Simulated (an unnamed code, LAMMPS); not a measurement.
# Glassy 55SiO2-45BaO (mol %) (107 atoms): from LDA to hybrid functionals, part 3 of 3

What does exact exchange change in glassy 55SiO2-45BaO (mol %) (107 atoms)?

unnamed code; Kohn-Sham DFT, PBE, PAW (set soft_2), plane waves.

The cell: 23 Si, 19 Ba and 65 O. The quench rate of 100 K/ps is many orders above laboratory rates. The network of bonds at the start is that of the classical potential that made the cell. The Brillouin zone is sampled at Γ only, in a cell whose shortest periodic width is 12 Å. Spin–orbit coupling is left out.

So far. Step 6 (Functional LDA): Forces differ from the reference by 188 meV/Å r.m.s., 16 % of their size; the pressure by -6.2 GPa and the gap by -0.18 eV. Step 7 (Functional PBE0): Forces differ from the reference by 215 meV/Å r.m.s., 19 % of their size; the pressure by -3.3 GPa and the gap by +2.2 eV. It took 8.9 min and 18 cycles; the reference's time can't be set against it, since the two runs asked for unlike analyses.

## (8) Functional PBEsol

PBEsol restores the gradient expansion of exchange for slowly varying densities and usually gives shorter bonds in solids than PBE.

This step: Kohn-Sham DFT, PBEsol, PAW (set soft_2), plane waves (unnamed code).

Input file input.yaml:

```yaml
crystal:
  lattice:
    - [12.12446, 0.0, 0.0]
    - [0.0, 12.12446, 0.0]
    - [0.0, 0.0, 12.12446]
  atoms:
    [... the 107 atom lines of step 3 ...]
kpoints:
  mp_grid: { grid: [1, 1, 1] }
hamiltonian:
  xc: pbesol
scf:
  occupations: { method: fermi_dirac, width: 0.025 }
output:
  forces: true
  stress: true
  populations: true
  dos:
    method: { smearing: { sigma: 0.08 } }
    de: 0.1
    projected: { site_lists: { Ba: [Ba], O: [O], Si: [Si] } }
  eigenvalues: true
```

The run is started by

```console
$ dft run input.yaml --threads 4 --pin off --max-ram 8192MiB --backend cpu --events-out ev --progress --plain --runs-dir out
```

Numbers of over 12 decimals in the logs are rounded to 6 here.

The log of the run:

```text
[...]
Crystal: 107 atoms, lattice volume = 1782.326 Å³
Basis set: ecut = 420 eV, 34889 PW (Γ), exchange–correlation on 180×180×180 points (8 copies of the dense FFT grid, shifted against one another)
Bands: 443, of which v1, the nominal top of the filled ones, is band 336 counted from 1 (335 counted from 0)
Symmetry: 1 space group operations
[...]
k-points: 1
[...]
SCF iter   1: F=—  HF=-162279.738478 eV  |F-HF|=—  |Δ(HF+E_count)|=         —  Δρ=1.09e-2  dr2=1.74e0  ethr=1.77e-3  ⟨swp⟩=7.0  Hψ=2222  notcnv=0  defer=63
[...]
SCF iter   9: F=—  HF=-162279.304188 eV  |F-HF|=—  |Δ(HF+E_count)|=   4.30e-7  Δρ=3.28e-6  dr2=1.85e-7  ethr=2.04e-10  ⟨swp⟩=2.0  Hψ=657  notcnv=0  defer=103
SCF iter  10: F=-162279.304188 eV  HF=-162279.304188 eV  |F-HF|=2.62e-8  |Δ(HF+E_count)|=   1.16e-7  Δρ=1.08e-6  dr2=2.79e-8  ethr=1.49e-11  ⟨swp⟩=15.0  Hψ=3085  notcnv=0
SCF 1 converged in 10 iterations: F = -162279.304188 eV  dr2 = 2.79e-8
[...]
SCF converged after 10 iterations
Free energy (F): -162279.304188 eV
[...]
Internal energy: -162279.304188 eV  (E = F + TS)
E sigma→0 (E₀):  -162279.304188 eV
Fermi energy:    7.112445 eV
[...]
Σ components = -162279.304188   (vs F -162279.304188, Δ=0.00e0)
--- Forces (eV/Å), atoms counted from 1 ---
  atom   1  Si     1.37464551     1.53190237     0.47889126
  atom   2  Si     0.03903627     0.08925846    -0.23649512
  atom   3  Si     0.12437398    -0.32475156     0.59502466
  atom   4  Si     0.55756629     0.41421020    -1.44444079
[...]
atom 107  O     -0.57393049    -0.80213428     0.60211110
  max |Σ_I F_I| component: 5.79e-5 eV/Å
--- Stress (GPa, compression-positive) ---
        0.080089       1.221521      -0.734414
        1.221521       1.386538       0.026543
       -0.734414       0.026543       2.048095
  P = ⅓ Tr σ = 1.1716 GPa (11.716 kbar)
--- Band table (eV) ---
[...]
--- Löwdin populations: 107 sites ---
  site symbol       q [e]
     0     Si      2.4329
     1     Si      2.3714
     2     Si      2.4628
[...]
106      O      6.7971
  spilling = 0.015318 (of n_electrons = 672.000000)
```

Wall time 32 s (4 threads of Arm Neoverse V2, shared host); peak memory 2.5 GiB; 2.1 min of CPU time.

Forces differ from the reference by 53 meV/Å r.m.s., 4.6 % of their size; the pressure by -2.9 GPa and the gap by -0.044 eV.

## (9) Other settings

Changed here: hamiltonian.pseudopotentials.kind = "paw", hamiltonian.pseudopotentials.source = "jth", scf.occupations.method = "tetrahedron_uncorrected" and scf.occupations.width removed.

This step: Kohn-Sham DFT, PBE, PAW (jth set), plane waves (unnamed code).

input.yaml, the sections that differ from step 8:

```yaml
hamiltonian:
  xc: pbe
  pseudopotentials: { kind: paw, source: jth }
scf:
  occupations: { method: tetrahedron_uncorrected }
output:
  forces: true
  stress: true
  populations: true
  dos:
    method: { smearing: { sigma: 0.1 } }
    de: 0.1
    projected: { site_lists: { Ba: [Ba], O: [O], Si: [Si] } }
  eigenvalues: true
# crystal, kpoints: as in step 8
```

The log of the run:

```text
Warning: scf.occupations.method: one k-point leaves the tetrahedra no width, so the bands are filled by fermi_dirac at 0.0002 eV. In a gap the Fermi level, from which typed energy windows count, stands in the middle, and a product that sums over its own mesh keeps the tetrahedra and counts from the valence top. [...]
Warning: <dir> the checks of this Si dataset prove no rule for summing its radial tables, as where they were carried onto another mesh than they were made on, and Gregory's rule is taken, under which a leading mesh point left out moves its sums only by what lay on the interval it spanned. [...]
Warning: <dir> the checks of this Ba dataset prove no rule for summing its radial tables, as where they were carried onto another mesh than they were made on, and Gregory's rule is taken, under which a leading mesh point left out moves its sums only by what lay on the interval it spanned. [...]
Warning: <dir> the checks of this O dataset prove no rule for summing its radial tables, as where they were carried onto another mesh than they were made on, and Gregory's rule is taken, under which a leading mesh point left out moves its sums only by what lay on the interval it spanned. [...]
Engine: dft, aarch64-unknown-linux-gnu
Pseudopotentials: kind: paw
Pseudopotential: Si, paw, valence charge 4, recommended cutoff 390 eV (normal), Si.paw
Pseudopotential: Ba, paw, valence charge 10, recommended cutoff 660 eV (normal), Ba.paw
Pseudopotential: O, paw, valence charge 6, recommended cutoff 1380 eV (normal), O.paw
[... 5 lines on functional and potentials left out ...]
Error: memory limit exceeded: the `scf loop` phase needs 8.79 GiB against the run's memory maximum of 8.00 GiB; largest carriers: eigensolver slots 2.82 GiB, ion tables 1.54 GiB, density mixer 1.34 GiB, wavefunctions 0.68 GiB, iteration grids 0.65 GiB; this run sums exchange and correlation above basis.xc_grid: [...]
with nothing else changed it takes a maximum of at least 8.80 GiB, with nothing to spare, and 9.68 GiB leaves up to a tenth: --max-ram 9.68GiB where that set the maximum, else more of the term that did, and with no share typed, where 9.68 GiB is over 0.88 of the host's memory or its container's limit, [...]
```

It took 1.8 s on 4 threads; peak memory 0.9 GiB.

The run ended with an error.

The program's message: “Error: memory limit exceeded: the `scf loop` phase needs 8.79 GiB against the run's memory maximum of 8.00 GiB; largest carriers: eigensolver slots 2.82 GiB, ion tables 1.54 GiB, density mixer 1.34 Gi …”

The refusal is over memory: the job needs 8.79 GiB where 8.00 GiB were allowed.

Runs without a result: hamiltonian.pseudopotentials.kind = "paw", hamiltonian.pseudopotentials.source = "jth", scf.occupations.method = "tetrahedron_uncorrected" and scf.occupations.width removed (refused).

## (10) The ladder side by side

Each row is set against the plane-wave reference (Kohn-Sham DFT, PBE, PAW (set soft_2), plane waves; r.m.s. force component 1.16 eV/Å). Times are for 4 threads of Arm Neoverse V2, shared host. The reference's time includes grids, which some other runs skip.

```csv
run,"Δ force, r.m.s. (meV/Å)",share of r.m.s. force (%),Δ pressure (GPa),Δ gap (eV),cycles,time,host memory (GiB)
reference,-,-,-,-,9,32 s,2.5
functional HSE06,211,18.2,-3.25,1.41,20,9 min,6.1
functional r2SCAN (500 eV),184,15.9,-3.25,0.390,10,70 s,4.9
functional LDA,188,16.3,-6.25,-0.18,10,31 s,2.3
functional PBE0,215,18.6,-3.34,2.17,18,8.9 min,6.2
functional PBEsol,53.2,4.60,-2.85,-0.044,10,32 s,2.5
```

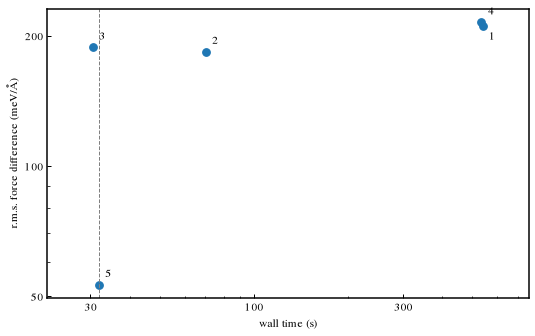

Force difference from the reference against wall time; the dashed line marks the reference's time. Points: 1 functional HSE06; 2 functional r2SCAN (500 eV); 3 functional LDA; 4 functional PBE0; 5 functional PBEsol.

## (11) The reference in detail

With the settings judged, the reference run is read for its physics.

Neighbours are counted within 2.08 Å (O-Si), 3.29 Å (O-Ba).

Length of the force by element and coordination:

```csv
element,coordination,atoms,mean length of the force (eV/Å),spread,least,most
Ba,all,19,0.773,0.319,0.208,1.64
Ba,5,3,0.761,0.392,0.208,1.07
Ba,6,5,0.988,0.330,0.780,1.64
Ba,7,6,0.712,0.218,0.547,1.07
Ba,8,5,0.637,0.242,0.346,0.928
O,all,65,2.18,0.949,0.416,3.54
O,2,9,1.33,0.797,0.448,3.44
O,3,24,2.22,0.996,0.429,3.54
O,4,31,2.39,0.820,0.416,3.52
O,5,1,2.58,0,2.58,2.58
Si,all,23,1.30,0.648,0.257,2.42
```

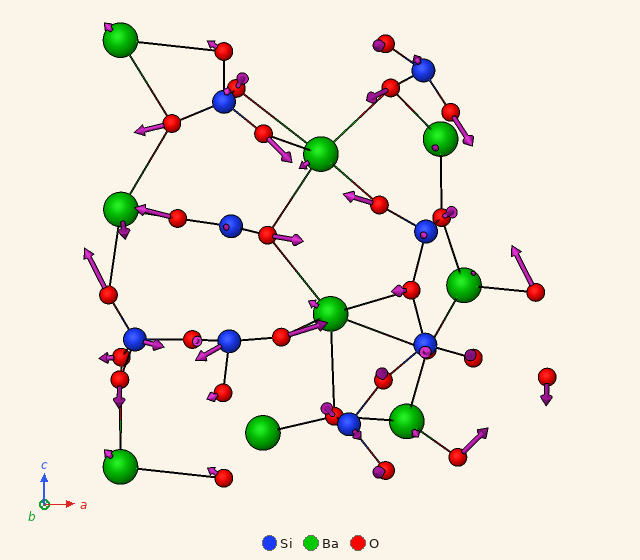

Forces as arrows; the longest in the cell is 3.54 eV/Å. Drawn is a slice 4 Å thick, seen along the normal of the ac plane. Bonds to atoms that aren't drawn are left out.

Löwdin charges by element and coordination (they lack the spilled electrons, 0.094 e an atom on average):

| element | coordination | atoms | mean charge (e) | spread | least | most |
| --- | --- | --- | --- | --- | --- | --- |
| Ba | all | 19 | 1.82 | 0.0182 | 1.79 | 1.87 |
| Ba | 5 | 3 | 1.81 | 0.0061 | 1.80 | 1.82 |
| Ba | 6 | 5 | 1.82 | 0.0174 | 1.80 | 1.85 |
| Ba | 7 | 6 | 1.83 | 0.0219 | 1.80 | 1.87 |
| Ba | 8 | 5 | 1.81 | 0.0083 | 1.79 | 1.81 |
| O | all | 65 | -0.954 | 0.0986 | -1.08 | -0.803 |
| O | 2 | 9 | -0.844 | 0.0575 | -1.00 | -0.808 |
| O | 3 | 24 | -0.930 | 0.0918 | -1.05 | -0.803 |
| O | 4 | 31 | -1.00 | 0.0807 | -1.08 | -0.827 |
| O | 5 | 1 | -1.04 | 0 | -1.04 | -1.04 |
| Si | all | 23 | 1.63 | 0.0596 | 1.52 | 1.76 |

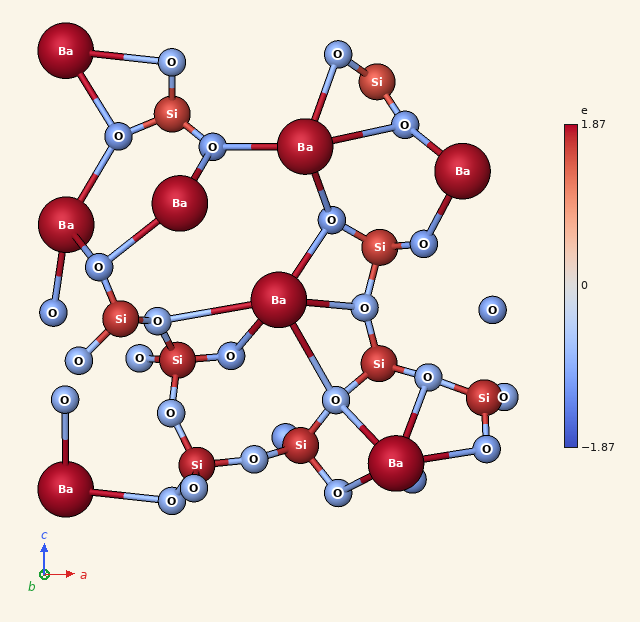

Atoms coloured by Löwdin charge. Drawn is a slice 4 Å thick, seen along the normal of the ac plane. Bonds to atoms that aren't drawn are left out.

States in the cell by windows of 1 eV, zero at the Fermi level; the larger projections on atomic orbitals stand beside the total:

| from (eV) | to (eV) | total | O p | Si p |
| --- | --- | --- | --- | --- |
| -10 | -9 | 12.2 | 8.6 | 1.4 |
| -9 | -8 | 21.9 | 16.4 | 3.7 |
| -8 | -7 | 4.9 | 3.8 | 0.9 |
| -7 | -6 | 34.7 | 27.0 | 3.3 |
| -6 | -5 | 66.1 | 55.0 | 4.6 |
| -5 | -4 | 69.9 | 62.1 | 2.6 |
| -4 | -3 | 82.1 | 75.5 | 2.0 |
| -3 | -2 | 65.1 | 61.3 | 0.9 |
| -2 | -1 | 18.0 | 17.2 | 0.2 |
| -1 | 1 | 0.0 | 0.0 | 0.0 |
| 1 | 2 | 3.8 | 0.1 | 0.1 |
| 2 | 3 | 20.2 | 0.7 | 0.6 |
| 3 | 4 | 43.9 | 1.6 | 2.7 |
| 4 | 5 | 64.2 | 2.5 | 5.3 |

The curve was stored every 0.10 eV, coarse against its broadening of 0.08 eV, so these counts are rough.

Between -26 and -10 eV lie 259 more states.

The stored curve holds about 634 of the 672 electrons; the rest, give or take the few that broadening carries across the Fermi level, lie in deeper levels below its range.

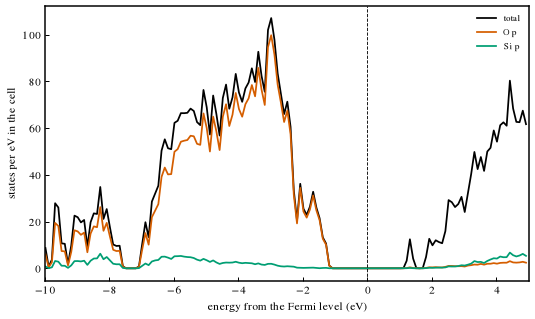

Total and projected density of states, with the broadening of the input.

The levels nearest the highest filled one (over half full), pooled over k-points and spins:

| level less the highest filled one (eV) | occupation |
| --- | --- |
| -0.425 | 2 |
| -0.343 | 2 |
| -0.331 | 2 |
| -0.221 | 2 |
| -0.150 | 2 |
| 0 | 2 |
| 2.64 | 0 |
| 3.23 | 0 |
| 3.41 | 0 |
| 3.58 | 0 |
| 3.76 | 0 |
| 3.85 | 0 |

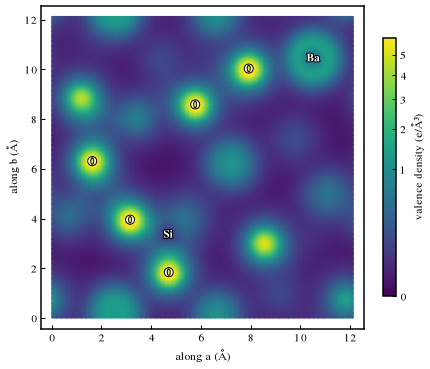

Valence density in the ab plane at fractional z = 0.024, with atoms of Si and Ba and O within 0.2 Å of it. It is the smooth field of the valence electrons, not physical close to the nuclei. The map starts off the cell's origin, so that atoms lie inside it. The colour scale is stretched toward low values.

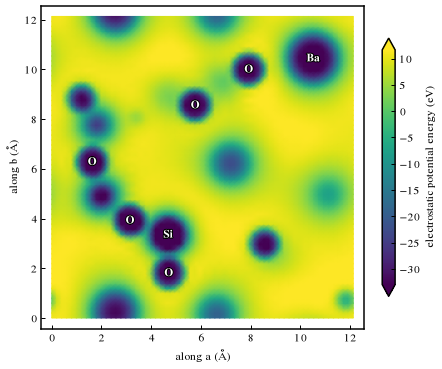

Electrostatic potential energy in the ab plane at fractional z = 0.024, with atoms of Si and Ba and O within 0.2 Å of it. With pseudopotentials it is smooth inside the atoms' cores, unlike the true potential. The map starts off the cell's origin, so that atoms lie inside it.

Mean Löwdin charges: Ba +1.82, O -0.95, Si +1.63 e (they miss 1.5 % of the electrons, so they add up to more than the cell's charge).

## (12) Local order

These statistics describe the geometry on which the runs were made.

Density 4.00 g/cm³, 16.66 Å³ an atom.

Pair distribution functions g(r), in bins of 0.2 Å:

```csv
r (Å),total,O-O,O-Si,O-Ba,Si-Si,Si-Ba,Ba-Ba
1.50,1.78,0.00,6.85,0.00,0.00,0.00,0.00
1.70,2.62,0.00,10.01,0.00,0.00,0.00,0.00
1.90,0.00,0.00,0.00,0.00,0.00,0.00,0.00
2.10,0.00,0.00,0.00,0.00,0.00,0.00,0.00
2.30,0.00,0.00,0.00,0.00,0.00,0.00,0.00
2.50,0.93,2.35,0.00,0.26,0.00,0.00,0.00
2.70,2.28,4.26,0.00,3.27,0.00,0.00,0.00
2.90,0.86,0.24,0.00,3.58,0.00,0.00,0.00
3.10,0.76,0.48,0.24,1.34,5.04,0.00,0.00
3.30,0.72,0.73,0.39,0.84,2.28,0.74,0.00
3.50,1.11,0.98,1.04,0.75,0.00,4.12,0.00
3.70,1.09,0.93,1.27,0.54,0.19,3.31,1.15
3.90,1.02,0.66,1.38,0.60,0.52,2.87,1.30
4.10,1.08,0.68,2.00,0.54,0.63,1.26,1.86
4.30,1.03,0.71,1.45,0.84,1.14,0.80,2.99
4.50,0.95,1.06,0.71,0.99,0.92,0.73,1.95
4.70,1.16,1.19,0.94,1.61,0.85,0.45,1.80
4.90,0.94,1.10,0.63,1.31,0.66,0.47,0.67
5.10,1.09,1.27,0.78,1.35,1.03,0.69,0.61
5.30,0.90,1.07,0.82,0.95,0.86,0.59,0.28
5.50,0.95,1.15,0.89,0.82,0.97,0.70,0.65
5.70,0.85,0.81,0.82,0.92,1.48,0.50,0.96
5.90,0.94,0.99,1.08,0.77,0.86,0.79,0.90
```

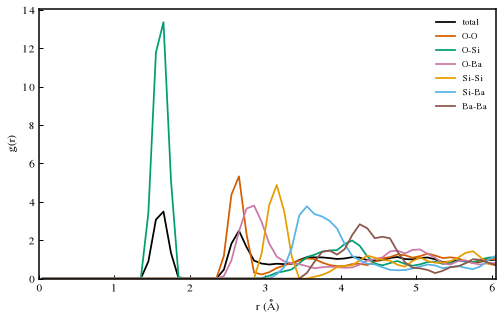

Pair distribution functions, lightly smoothed.

Bonds by pair of elements; cutoffs follow the first minimum of g(r), held within bounds set by covalent radii, and pairs that aren't listed don't count as bonded:

```csv
pair A-B,cutoff (Å),bonds,mean length (Å),spread (Å),shortest (Å),B about A,A about B
O-Si,2.08,92,1.61,0.045,1.52,1.42,4
O-Ba,3.29,127,2.88,0.171,2.58,1.95,6.68
```

How many atoms have how many bonded neighbours:

```csv
element,mean,2,3,4,5,6,7,8
Ba,6.68,0,0,0,3,5,6,5
O,3.37,9,24,31,1,0,0,0
Si,4,0,0,23,0,0,0,0
```

Oxygen atoms by the number of network formers (Si, P, Ge, B, Al, As, Ga) bound to them:

```
network formers bound to O  O atoms  per cent
                         0        0         0
                         1       38      58.5
                         2       27      41.5
```

Network units: each former by its oxygen neighbours and how many of them bridge to another former:

```csv
former,O neighbours,bridging O,atoms
Si,4,1,5
Si,4,2,6
Si,4,3,11
Si,4,4,1
```

Rings of the network by King's shortest-path rule, up to 12 atoms, one path for each pair of neighbours; H, halogens, alkali and alkaline-earth atoms are left out, and the last column divides by all other atoms, bonded or not:

```
ring size (atoms)  rings  per network atom
                8      1             0.011
```

First main peaks of g(r), for some of the pairs, lie near 2.6 Å (O-O), 1.6 Å (O-Si), 2.8 Å (O-Ba), 3.1 Å (Si-Si), 3.5 Å (Si-Ba) and 4.2 Å (Ba-Ba). With the cutoffs above, 32 % of Ba atoms have 7, 48 % of O atoms have 4 and all Si atoms have 4 bonded neighbours. 42 % of the oxygens bridge two formers (Si) and 58 % are non-bridging. The commonest Si unit has 4 oxygens, 3 of them shared with other formers (11 of 23 atoms). All rings counted have 8 atoms.

The surroundings of O43, which has 2 bonded neighbours where the commonest count for O is 4, nearest first, numbered as they follow in the input and with coordinates relative to it.

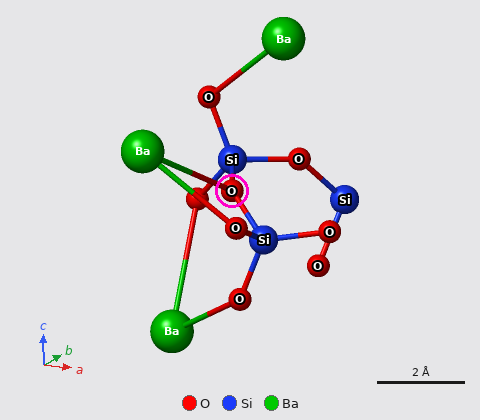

The atoms of the table, within 3.8 Å (arrows a, b, c point along x, y, z); some may hide others; the central atom is ringed.

```csv
atom,x,y,z,distance (Å),bonds,Löwdin charge (e),Fx,Fy,Fz (eV/Å)
O43,0.00,0.00,0.00,0.00,2,-0.84,-0.58,-0.84,0.99
Si6,-0.80,1.38,0.26,1.62,4,1.64,1.07,0.26,-2.05
Si5,1.26,-0.77,-0.81,1.68,4,1.61,-0.92,0.07,-0.30
O96,0.30,2.56,0.09,2.58,2,-0.84,0.64,0.26,1.10
O44,0.75,-1.06,-2.23,2.58,2,-1.00,-1.76,-0.31,-2.94
O50,-1.39,1.42,1.69,2.61,4,-1.01,-1.19,0.24,2.67
O78,2.57,0.02,-0.66,2.66,3,-1.01,3.04,1.47,0.98
O72,1.43,-2.26,-0.09,2.68,3,-0.87,-0.14,-0.22,1.69
O88,-1.93,1.65,-0.91,2.70,3,-0.84,-0.84,-0.69,-0.14
Ba38,-0.67,-2.87,1.66,3.38,6,1.85,-0.77,-0.20,-0.08
O84,0.68,2.63,-2.46,3.67,2,-0.81,-0.85,-0.49,-0.27
Ba35,0.82,1.15,3.46,3.74,5,1.81,-0.13,-0.25,1.03
Ba31,-1.45,-0.48,-3.45,3.78,7,1.87,0.85,-0.19,0.63
Si11,0.92,3.51,-1.08,3.79,4,1.70,-2.07,-0.63,-1.08
```

The column of bonds counts only the pairs O-Si within 2.08 Å, O-Ba within 3.29 Å; other neighbours, such as metal atoms beside each other in a compound, aren't counted, and periodic images can show an atom twice.

## (13) Outcome

```
free energy per atom                             : -1539.1357 eV/atom
pressure                                         : 4.024 GPa
r.m.s. force component                           : 1.158 eV/Å
gap (highest filled to lowest empty level) : 2.643 eV
wall time of the 6 DFT runs                      : 21 min
```

In order of size, the gap is 2.46 eV (LDA), 2.60 eV (PBEsol), 2.64 eV (PBE), 3.03 eV (r2SCAN), 4.05 eV (HSE06) and 4.82 eV (PBE0). Among the changes of functional, dispersion, potentials or spin set against this reference, functional PBE0 moves the forces most, by 215 meV/Å r.m.s. (19 %). The gap changes by +1.41 eV with HSE06.

Between filled and empty levels lie 2.64 eV (at Γ alone); a semilocal functional tends to put such gaps too low. In a disordered cell it changes from sample to sample, and tail or defect levels can set it. With the cutoffs above, 32 % of Ba atoms have 7, 48 % of O atoms have 4 and all Si atoms have 4 bonded neighbours. 42 % of the oxygens bridge two formers (Si) and 58 % are non-bridging.

**Limits.** The geometry was minimised with a classical potential after classical dynamics and isn't relaxed at this level: its force components are 1.2 eV/Å r.m.s. The pressure of 4.0 GPa belongs to a cell and atoms that aren't relaxed at this level.

[Logs are printed without paths, hosts, clocks, repeated set-up lines and the standing remarks that a program may print on its own settings, such as how far it seeks lower states.]

[Hosts, paths, dates, database ids (printed as entryN), source tags and the programs' standing remarks are cut or masked in the printed files.]
